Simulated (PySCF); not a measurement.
```xyz
15
charge 0, multiplicity 1
C    -2.5450    0.1615   -0.4063
C    -1.1516    0.1424    0.2010
O    -0.3461   -0.7533   -0.5497
Ge    1.3528   -1.0831   -0.3671
C     2.3989    0.6088   -0.5617
Cl    2.1998    1.4960    0.9679
H    -2.4914    0.4863   -1.4420
H    -2.9746   -0.8363   -0.3800
H    -3.1834    0.8426    0.1498
H    -0.7230    1.1508    0.1802
H    -1.2000   -0.1846    1.2461
H     1.6452   -1.6675    0.9946
H     1.5292   -2.0547   -1.4949
H     3.4639    0.4543   -0.7058
H     2.0208    1.2447   -1.3597
```

What structure does this define?

Formula C₃H₉ClGeO. SMILES: `CC[O][GeH2][CH2]Cl`. Among its groups: C–Cl bond. The point group is C1. Coordination: 3 C tetrahedral; 1 O bent; 1 Ge tetrahedral.

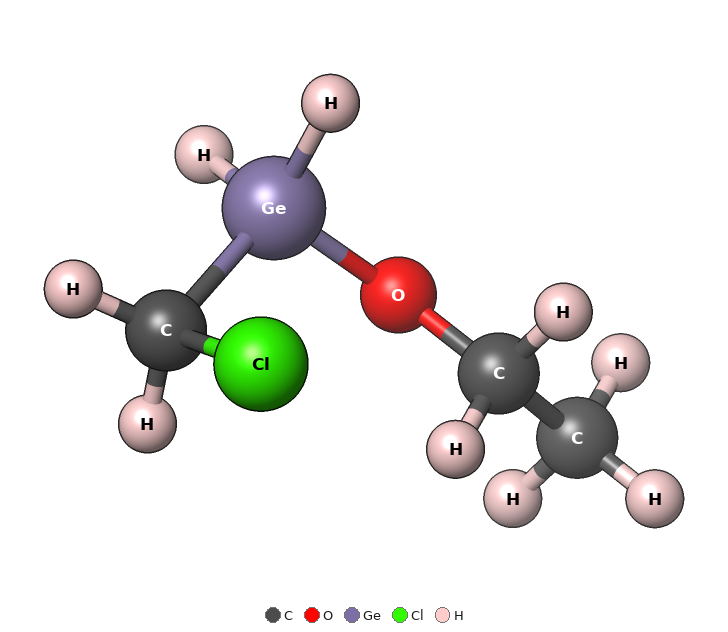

Source: calculation with PySCF.

Time and hardware: the PySCF run behind this (15 atoms in its input) took 72 s on one thread of Arm Neoverse V1, with a peak memory of 1.1 GiB. The host was shared with other jobs, which can slow a run.
